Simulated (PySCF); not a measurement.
# C5H9ClSSi: what the fields show

Input

```
{"job": {"kind": "uv", "xc": "CAM-B3LYP", "basis": "def2-SVPD", "nstates": 8, "ntriplets": 3}, "charge": 0, "multiplicity": 1}
C     -2.873589    -0.942090     1.064502
C     -1.548904    -0.987097     0.943513
C     -0.737157    -0.005453     0.250223
C     -1.431701     1.160157    -0.388751
C      0.601977    -0.123774     0.175043
Cl     1.440086    -1.456504     0.908834
S      1.637754     1.026409    -0.659088
Si     3.627659     0.241063    -0.302632
H     -3.406021    -1.713391     1.593858
H     -3.472978    -0.152116     0.647711
H     -1.015779    -1.814993     1.389801
H     -2.143301     0.805756    -1.132022
H     -0.717050     1.816989    -0.873611
H     -1.973853     1.726696     0.366129
H      3.867816     0.242654     1.132075
H      3.728250    -1.064986    -0.935188
H      4.409792     1.252710    -0.997030
```

Command:

```sh
OMP_NUM_THREADS=1 python probes_run.py task.json out
```

Geometry: GFN2-xTB.

These are results of CAM-B3LYP/def2-SVPD, SCF density, gas phase in PySCF 2.14.0, not measurements.

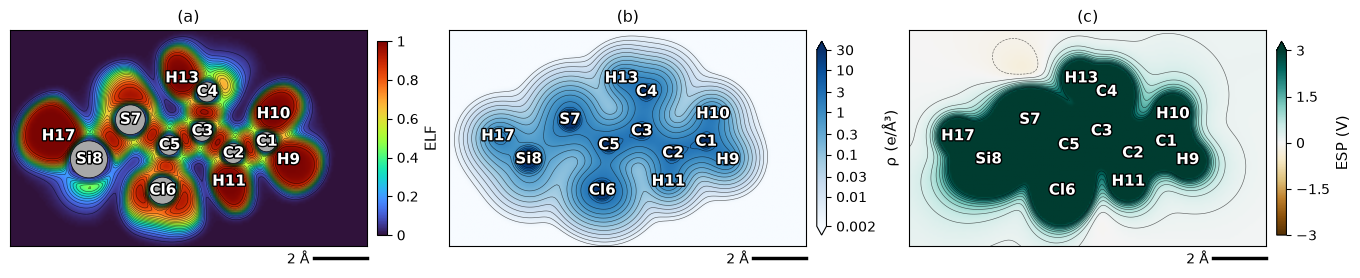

Figure 1. (a) electron localisation function; (b) electron density; (c) molecular electrostatic potential on the plane of atoms C4, C3 and C5. Grey discs cover the atomic cores in the ELF map.

**What does the map show?**

The section cuts through C, Cl, S, Si and H sites. C–C (1.33 Å): ρ at the midpoint is about 2.3 e/Å³; the ELF peaks at about 0.95 between the atoms (a multiple bond). C–Cl (1.74 Å): the density is about 1.4 e/Å³ at the midpoint; the ELF peaks at about 0.90 between the atoms (a shared electron pair). C–S (1.76 Å): ρ is about 1.4 e/Å³ halfway; the ELF peaks at about 0.95 between the atoms, as expected for a covalent bond. Si–S (2.17 Å): ρ is about 0.79 e/Å³ halfway; the ELF peaks at about 0.95 between the atoms: localised, covalent bonding. C–H (1.08 Å): ρ at the midpoint is about 2 e/Å³; the ELF climbs to about 1 towards the hydrogen, as it does in any bond to H: an ordinary covalent bond to hydrogen. The ELF also peaks beside Cl6 and S7, away from the bonds: lone-pair regions. The potential has no marked negative region in this plane.

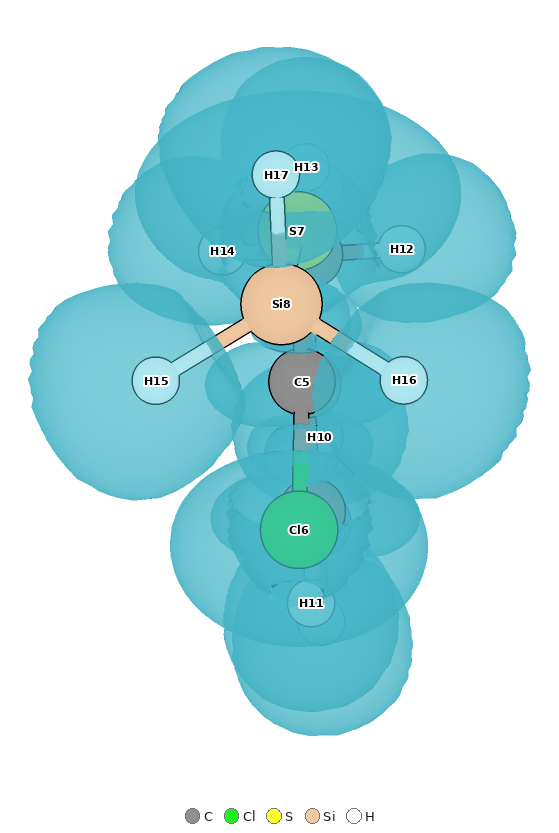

Figure 2. Isosurface of the electron localisation function at 0.8 (cyan), seen at an oblique angle. Core shells and regions of very low density are left out.

**Describe the localisation domains.**

The surface consists of four regions between bonded C–C atoms (shared pairs), one region between bonded C–Cl atoms (shared pairs), one region between bonded C–S atoms (shared pairs), nine regions around hydrogen nuclei, one region on S in which the atom's valence shell and bonds are merged and one ring or bowl of non-bonding electrons around Cl.

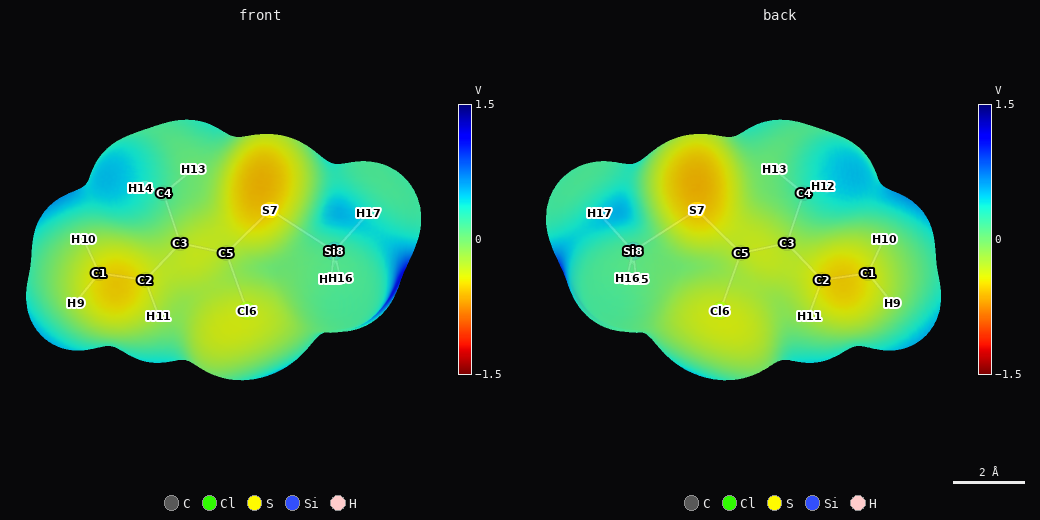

Figure 3. The molecular electrostatic potential painted on the density surface at 0.001 e/bohr³, seen from the front and from behind; red is negative and blue positive.

**Describe the electrostatic potential map.**

The most negative region (about −0.6 V) lies over S7, the most positive (about +1.1 V) over Si8. Cl6 shows a σ-hole: about +0.5 V at the tip opposite its bond, against about −0.2 V on its flanks.

**What dipole moment does the calculation give?**

Its dipole moment is 0.14 D.

Timing: the TDDFT CAM-B3LYP/def2-SVPD run behind this (17 atoms in its input) took 2.5 min on one thread of Arm Neoverse N1, with a peak memory of 1.2 GiB. The host was shared with other jobs.
